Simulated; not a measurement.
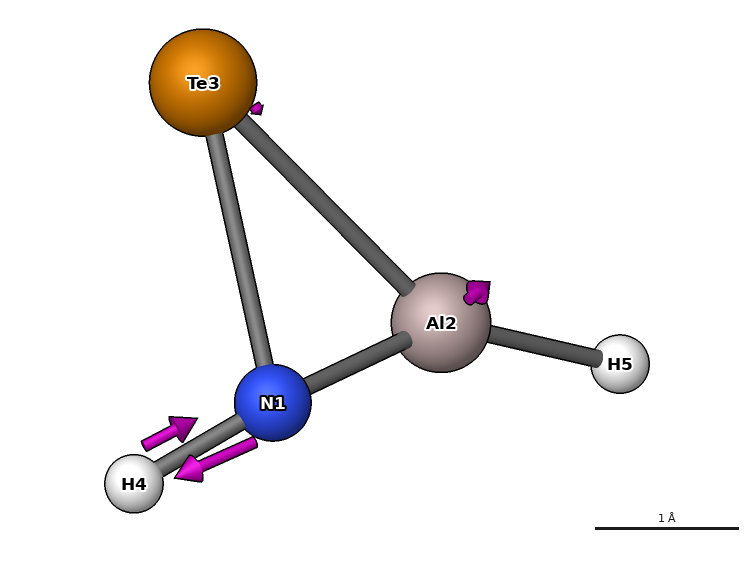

Arrows show the forces on the atoms, 0.1 Å of arrow for 1 eV/Å; forces under a tenth of the largest aren't drawn. Level of theory: RHF-CCSD(T) (frozen core)/def2-TZVPP.

**On which atom is the force largest, and how large is it?**

On N1: 6.74 eV/Å.

**Along which bond is the force strongest?**

N1–H4, now 1.154 Å: the forces pull its atoms together, so a first step downhill shortens it.

List the force components in the frame of the picture (x right, y up, z towards the viewer), in eV/Å.

```tsv
atom	Fx	Fy	Fz
N1	−5.71	−2.56	2.52
Al2	1.58	1.32	−1.66
Te3	0.51	−0.71	−0.15
H4	3.83	2.01	−0.96
H5	−0.22	−0.07	0.26
```

Timing: the CCSD(T)/def2-TZVPP run behind this (5 atoms in its input) took 88 s of wall time on 4 threads (processor not recorded). The program was a development build.
